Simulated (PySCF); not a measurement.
**CH$_{2}$N: geometry relaxation**

- system: CH$_{2}$N, multiplicity 2, SMILES C=[N]
- method: HF/6-31G*, UHF (PySCF 2.14.0)

The geometry comes from this level: PBE0-D4/def2-TZVP symmetrised. Figures and captions count atoms from 1; the log counts them from 0 in places.

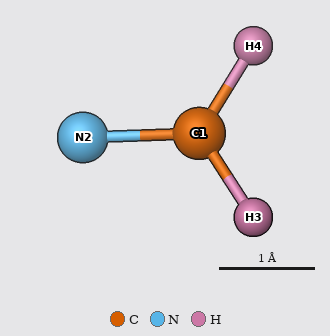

Figure 1. The structure as given in the input (ball-and-stick view, seen at a tilt; atoms are numbered from 1 in the order of the input). Bond lengths as drawn: C–H 1.10 Å and C–N 1.24 Å.

The input (calc.py):
```python
import numpy
from pyscf import gto, symm
from pyscf.hessian import thermo
from pyscf.geomopt.geometric_solver import kernel as optimise

mol = gto.M(
    atom=[
    ('C', (-0.345523, -0.279510, -0.367576)),
    ('N', (0.395417, 0.319870, 0.420654)),
    ('H', (-1.202883, 0.219288, -0.839930)),
    ('H', (-0.174683, -1.333664, -0.625559)),
],
    basis='6-31g*',
    charge=0,
    verbose=3,
    spin=1,
    max_memory=1860,
)

mf = mol.UHF()
mf.conv_tol = 1e-10
converged, mol_eq = optimise(mf, maxsteps=80)
print('converged:', converged)
print(mol_eq.tostring())

mf.reset(mol_eq)
mol = mol_eq
mf.kernel()
e_tot = mf.e_tot
print('E = %.10f Eh' % e_tot)
hess = mf.Hessian().kernel()
modes = thermo.harmonic_analysis(mol, hess)
print('frequencies (1/cm)', numpy.round(modes['freq_wavenumber'], 1))
symm.geom.TOLERANCE = 1e-3  # for the symmetry number
th = thermo.thermo(mf, modes['freq_au'], 298.15, 101325)
thermo.dump_thermo(mol, th)
```

Launch command:
```bash
OMP_NUM_THREADS=1 python calc.py
```

What the program printed:
```
#|     Arguments passed to driver run_optimizer():      |#
customengine              <pyscf.geomopt.geometric_solver.PySCFEngine object>
maxiter                   80
----------------------------------------------------------
Custom engine selected.
Bonds will be generated from interatomic distances less than 1.20 times sum of covalent radii
12 internal coordinates being used (instead of 12 Cartesians)
Internal coordinate system (atoms numbered from 1):
Distance 1-2
Distance 1-3
Distance 1-4
Angle 2-1-4
Angle 3-1-4
Out-of-Plane 1-2-3-4
Translation-X 1-4
Translation-Y 1-4
Translation-Z 1-4
Rotation-A 1-4
Rotation-B 1-4
Rotation-C 1-4
<class 'geometric.internal.Distance'> : 3
<class 'geometric.internal.Angle'> : 2
<class 'geometric.internal.OutOfPlane'> : 1
<class 'geometric.internal.TranslationX'> : 1
<class 'geometric.internal.TranslationY'> : 1
<class 'geometric.internal.TranslationZ'> : 1
<class 'geometric.internal.RotationA'> : 1
<class 'geometric.internal.RotationB'> : 1
<class 'geometric.internal.RotationC'> : 1
> ===== Optimization Info: ====
> Job type: Energy minimization
> Maximum number of optimization cycles: 80
> Initial / maximum trust radius (Angstrom): 0.100 / 0.300
> Convergence Criteria:
> Will converge when all 5 criteria are reached:
>  |Delta-E| < 1.00e-06
>  RMS-Grad  < 3.00e-04
>  Max-Grad  < 4.50e-04
>  RMS-Disp  < 1.20e-03
>  Max-Disp  < 1.80e-03
> === End Optimization Info ===

Geometry optimization cycle 1
Cartesian coordinates (Angstrom)
 Atom        New coordinates             dX        dY        dZ
   C  -0.345523  -0.279510  -0.367576    0.000000  0.000000  0.000000
   N   0.395417   0.319870   0.420654    0.000000  0.000000  0.000000
   H  -1.202883   0.219288  -0.839930    0.000000  0.000000  0.000000
   H  -0.174683  -1.333664  -0.625559    0.000000  0.000000  0.000000

WARN: Mole.unit (angstrom) is changed to Bohr

WARN: HOMO -0.166633466432675 >= LUMO -0.166633466432675

converged SCF energy = -93.430713752943  <S^2> = 0.93881199  2S+1 = 2.1806531
--------------- UHF_Scanner gradients ---------------
         x                y                z
0 C     0.0229032047     0.0185268766     0.0243648481
1 N    -0.0156750232    -0.0126802148    -0.0166754823
2 H    -0.0082023847     0.0040064837    -0.0048013625
3 H     0.0009742032    -0.0098531455    -0.0028880034
----------------------------------------------
cycle 1: E = -93.4307137529  dE = -93.4307  norm(grad) = 0.0485672
Step    0 : Gradient = 2.428e-02/3.823e-02 (rms/max) Energy = -93.4307137529
Hessian Eigenvalues: 4.50000e-02 5.00000e-02 5.00000e-02 ... 3.38343e-01 3.38344e-01 8.83302e-01

Geometry optimization cycle 2
Cartesian coordinates (Angstrom)
 Atom        New coordinates             dX        dY        dZ
   C  -0.350955  -0.285846  -0.374071   -0.005432 -0.006336 -0.006495
   N   0.397232   0.324359   0.423699    0.001815  0.004489  0.003045
   H  -1.194021   0.212095  -0.835799    0.008862 -0.007193  0.004131
   H  -0.179928  -1.324624  -0.626240   -0.005245  0.009040 -0.000681
converged SCF energy = -93.4315469975739  <S^2> = 0.97201108  2S+1 = 2.2108922
--------------- UHF_Scanner gradients ---------------
         x                y                z
0 C     0.0060627301     0.0040129479     0.0061207819
1 N    -0.0052245633    -0.0035368311    -0.0053036802
2 H     0.0000187640    -0.0004328657    -0.0001452235
3 H    -0.0008569308    -0.0000432511    -0.0006718781
----------------------------------------------
cycle 2: E = -93.4315469976  dE = -0.000833245  norm(grad) = 0.0126355
Step    1 : Displace = 1.002e-02/1.214e-02 (rms/max) Trust = 1.000e-01 (=) Grad = 6.318e-03/9.504e-03 (rms/max) E (change) = -93.4315469976 (-8.332e-04) Quality = 1.176
Hessian Eigenvalues: 4.50000e-02 5.00000e-02 5.00000e-02 ... 3.38190e-01 3.68096e-01 6.83418e-01

Geometry optimization cycle 3
Cartesian coordinates (Angstrom)
 Atom        New coordinates             dX        dY        dZ
   C  -0.354122  -0.286001  -0.376552   -0.003168 -0.000155 -0.002480
   N   0.400900   0.323304   0.426117    0.003668 -0.001056  0.002418
   H  -1.196517   0.212648  -0.837506   -0.002496  0.000552 -0.001707
   H  -0.177933  -1.323966  -0.624471    0.001995  0.000658  0.001769
converged SCF energy = -93.4316151060996  <S^2> = 0.9874562  2S+1 = 2.2248202
--------------- UHF_Scanner gradients ---------------
         x                y                z
0 C     0.0007152753     0.0005476568     0.0007499050
1 N    -0.0003665716    -0.0005169037    -0.0004713570
2 H    -0.0000696608    -0.0004196158    -0.0002082124
3 H    -0.0002790429     0.0003888627    -0.0000703355
----------------------------------------------
cycle 3: E = -93.4316151061  dE = -6.81085e-05  norm(grad) = 0.00156715
Step    2 : Displace = 3.661e-03/4.500e-03 (rms/max) Trust = 1.414e-01 (+) Grad = 7.836e-04/1.172e-03 (rms/max) E (change) = -93.4316151061 (-6.811e-05) Quality = 1.087
Hessian Eigenvalues: 4.50000e-02 5.00000e-02 5.00000e-02 ... 3.39050e-01 3.71825e-01 6.42050e-01

Geometry optimization cycle 4
Cartesian coordinates (Angstrom)
 Atom        New coordinates             dX        dY        dZ
   C  -0.354411  -0.288236  -0.377601   -0.000289 -0.002235 -0.001049
   N   0.398924   0.325226   0.425315   -0.001977  0.001923 -0.000803
   H  -1.195293   0.215719  -0.835435    0.001224  0.003071  0.002071
   H  -0.176891  -1.326725  -0.624690    0.001041 -0.002759 -0.000219
converged SCF energy = -93.4316147265124  <S^2> = 0.99001285  2S+1 = 2.2271173
--------------- UHF_Scanner gradients ---------------
         x                y                z
0 C    -0.0000997559    -0.0007064883    -0.0003378598
1 N    -0.0000960571     0.0005141594     0.0001163769
2 H     0.0001811443     0.0003970870     0.0002854366
3 H     0.0000146687    -0.0002047581    -0.0000639537
----------------------------------------------
cycle 4: E = -93.4316147265  dE = 3.79587e-07  norm(grad) = 0.0011084
Step    3 : Displace = 3.098e-03/3.921e-03 (rms/max) Trust = 2.000e-01 (+) Grad = 5.542e-04/7.894e-04 (rms/max) E (change) = -93.4316147265 (+3.796e-07) Quality = -0.076
Hessian Eigenvalues: 4.50000e-02 5.00000e-02 5.00000e-02 ... 3.65721e-01 4.07826e-01 6.29162e-01

Geometry optimization cycle 5
Cartesian coordinates (Angstrom)
 Atom        New coordinates             dX        dY        dZ
   C  -0.354606  -0.287086  -0.377324   -0.000195  0.001150  0.000277
   N   0.400084   0.324002   0.425751    0.001160 -0.001224  0.000436
   H  -1.196189   0.214536  -0.836558   -0.000896 -0.001183 -0.001123
   H  -0.176961  -1.325468  -0.624280   -0.000069  0.001257  0.000410
converged SCF energy = -93.4316177781926  <S^2> = 0.98953846  2S+1 = 2.2266912
--------------- UHF_Scanner gradients ---------------
         x                y                z
0 C    -0.0000327082    -0.0001354481    -0.0000753013
1 N     0.0000142743     0.0000966052     0.0000466492
2 H     0.0000161327     0.0000640242     0.0000360690
3 H     0.0000023012    -0.0000251814    -0.0000074170
----------------------------------------------
cycle 5: E = -93.4316177782  dE = -3.05168e-06  norm(grad) = 0.000207734
Step    4 : Displace = 1.556e-03/1.873e-03 (rms/max) Trust = 1.549e-03 (-) Grad = 1.039e-04/1.584e-04 (rms/max) E (change) = -93.4316177782 (-3.052e-06) Quality = 0.995
Hessian Eigenvalues: 4.50000e-02 5.00000e-02 5.00000e-02 ... 3.66931e-01 4.08250e-01 6.26684e-01

Geometry optimization cycle 6
Cartesian coordinates (Angstrom)
 Atom        New coordinates             dX        dY        dZ
   C  -0.354629  -0.286878  -0.377263   -0.000023  0.000208  0.000062
   N   0.400259   0.323788   0.425805    0.000176 -0.000214  0.000055
   H  -1.196318   0.214325  -0.836735   -0.000129 -0.000211 -0.000178
   H  -0.176985  -1.325250  -0.624218   -0.000024  0.000218  0.000061
converged SCF energy = -93.4316178504725  <S^2> = 0.98932444  2S+1 = 2.226499
--------------- UHF_Scanner gradients ---------------
         x                y                z
0 C    -0.0000009306    -0.0000020684    -0.0000010388
1 N     0.0000016221     0.0000026562     0.0000020884
2 H     0.0000008479    -0.0000012681     0.0000000296
3 H    -0.0000015393     0.0000006803    -0.0000010792
----------------------------------------------
cycle 6: E = -93.4316178505  dE = -7.22799e-08  norm(grad) = 5.15719e-06
```

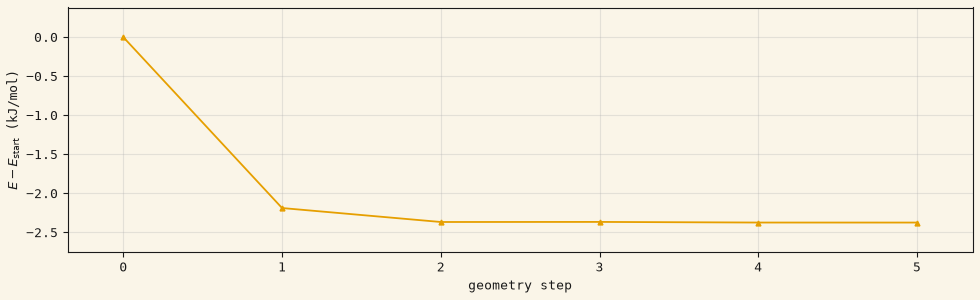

Figure 2. Progress of the relaxation, step by step (steps are counted from 0).

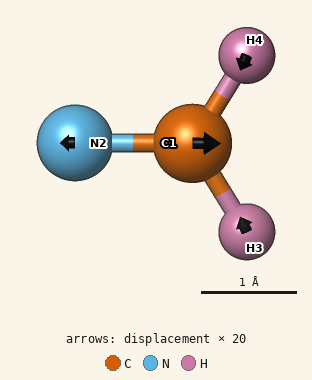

Figure 3. The starting structure with the displacements as black arrows, magnified 20 times (ball-and-stick view, seen on its broad side). The two geometries are laid on each other by the best rigid fit. After 5 geometry steps the energy has fallen by 2.37 kJ/mol. Largest force component: 1.3 eV/Å at the start, 0.00014 eV/Å at the end. C1 moves most after the best rigid fit: 0.015 Å. By element the largest moves are C 0.015 Å, H 0.009 Å, N 0.008 Å. Among the contacts that change: C1–N2 1.237 → 1.260 Å, C1–H3 1.099 → 1.082 Å. (Atoms are counted from 1 in the order of the input.)

```
Step    5 : Displace = 2.607e-04/3.091e-04 (rms/max) Trust = 2.191e-03 (+) Grad = 2.579e-06/3.748e-06 (rms/max) E (change) = -93.4316178505 (-7.228e-08) Quality = 1.010
Hessian Eigenvalues: 4.50000e-02 5.00000e-02 5.00000e-02 ... 3.66931e-01 4.08250e-01 6.26684e-01
Converged! =D

converged: True
C          -0.35462887       -0.28687818       -0.37726257
N           0.40025948        0.32378765        0.42580528
H          -1.19631807        0.21432480       -0.83673536
H          -0.17698454       -1.32525028       -0.62421835

WARN: HOMO -0.166981722685742 >= LUMO -0.166981722685742

converged SCF energy = -93.4316178504882  <S^2> = 0.98930913  2S+1 = 2.2264852
E = -93.4316178505 Eh
frequencies (1/cm) [1031.5 1072.6 1438.6 1641.2 3232.9 3318. ]
temperature 298.1500 [K]
pressure 101325.00 [Pa]
Rotational constants [GHz] 290.26990 38.55280 34.03268
Symmetry number 2
Zero-point energy (ZPE) 0.02673 [Eh]   70189.831 [J/mol]
                           tot       elec      trans        rot        vib
Entropy [J/mol/K]       223.787      5.763    150.319     66.978      0.727
Cv [J/mol/K]             28.234      0.000     12.472     12.472      3.290
Cp [J/mol/K]             36.548      0.000     20.786     12.472      3.290
Internal energy [J/mol]                      3718.434   3718.434  70372.147
Internal energy [Eh]   -93.40198  -93.43162
Enthalpy [J/mol]                             6197.391   3718.434  70372.147
Enthalpy [Eh]          -93.40104
Gibbs free energy [J/mol]                  -38620.272 -16251.045  70155.347
Gibbs free energy [Eh] -93.42645
```

Trajectory as extended XYZ (Å, eV, eV/Å), 6 frames, from step=0 to step=5:
```
4
Properties=species:S:1:pos:R:3:forces:R:3 step=0 energy=-2542.37924
C    -0.3455   -0.2795   -0.3676   -1.1777  -0.9527  -1.2529
N     0.3954    0.3199    0.4207    0.8060   0.6520   0.8575
H    -1.2029    0.2193   -0.8399    0.4218  -0.2060   0.2469
H    -0.1747   -1.3337   -0.6256   -0.0501   0.5067   0.1485
4
Properties=species:S:1:pos:R:3:forces:R:3 step=1 energy=-2542.40191
C    -0.3510   -0.2858   -0.3741   -0.3118  -0.2064  -0.3147
N     0.3972    0.3244    0.4237    0.2687   0.1819   0.2727
H    -1.1940    0.2121   -0.8358   -0.0010   0.0223   0.0075
H    -0.1799   -1.3246   -0.6262    0.0441   0.0022   0.0345
4
Properties=species:S:1:pos:R:3:forces:R:3 step=2 energy=-2542.40377
C    -0.3541   -0.2860   -0.3766   -0.0368  -0.0282  -0.0386
N     0.4009    0.3233    0.4261    0.0188   0.0266   0.0242
H    -1.1965    0.2126   -0.8375    0.0036   0.0216   0.0107
H    -0.1779   -1.3240   -0.6245    0.0143  -0.0200   0.0036
4
Properties=species:S:1:pos:R:3:forces:R:3 step=3 energy=-2542.40376
C    -0.3544   -0.2882   -0.3776    0.0051   0.0363   0.0174
N     0.3989    0.3252    0.4253    0.0049  -0.0264  -0.0060
H    -1.1953    0.2157   -0.8354   -0.0093  -0.0204  -0.0147
H    -0.1769   -1.3267   -0.6247   -0.0008   0.0105   0.0033
4
Properties=species:S:1:pos:R:3:forces:R:3 step=4 energy=-2542.40384
C    -0.3546   -0.2871   -0.3773    0.0017   0.0070   0.0039
N     0.4001    0.3240    0.4258   -0.0007  -0.0050  -0.0024
H    -1.1962    0.2145   -0.8366   -0.0008  -0.0033  -0.0019
H    -0.1770   -1.3255   -0.6243   -0.0001   0.0013   0.0004
4
Properties=species:S:1:pos:R:3:forces:R:3 step=5 energy=-2542.40384
C    -0.3546   -0.2869   -0.3773    0.0000   0.0001   0.0001
N     0.4003    0.3238    0.4258   -0.0001  -0.0001  -0.0001
H    -1.1963    0.2143   -0.8367    0.0000   0.0001   0.0000
H    -0.1770   -1.3253   -0.6242    0.0001   0.0000   0.0001
```

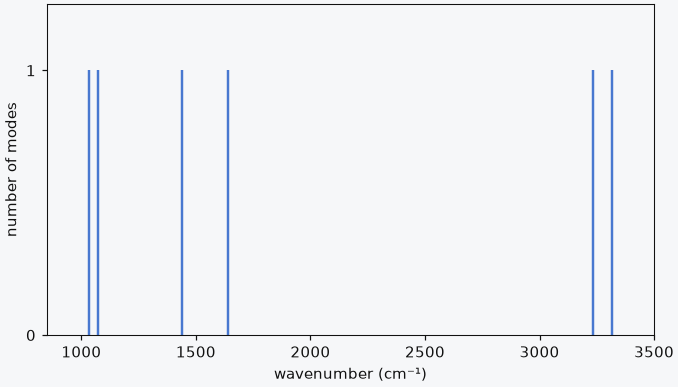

Figure 4. Harmonic vibrational wavenumbers from the force constants; neighbouring modes closer than 10 cm⁻¹ are counted in one stick. 6 modes from 1032 to 3318 cm⁻¹, none imaginary.

Summary:

- outcome: converged
- total energy: −93.431618 hartree
- basis functions: 32
- ⟨S²⟩: 0.989
- zero-point energy: 0.026734 hartree
- dipole moment: 2.41 D
- wavenumbers, lowest and highest: 1032 and 3318 cm⁻¹
- hardware: 1 thread of Arm Neoverse V2, 24 GiB of memory available, shared host
- wall time: 3.6 s
- peak memory: 0.14 GiB

Notes:

The record of the run, not the program, notes: spin contamination. ⟨S²⟩ is 0.99 against 0.75 for a pure state: the solution is spin-contaminated.
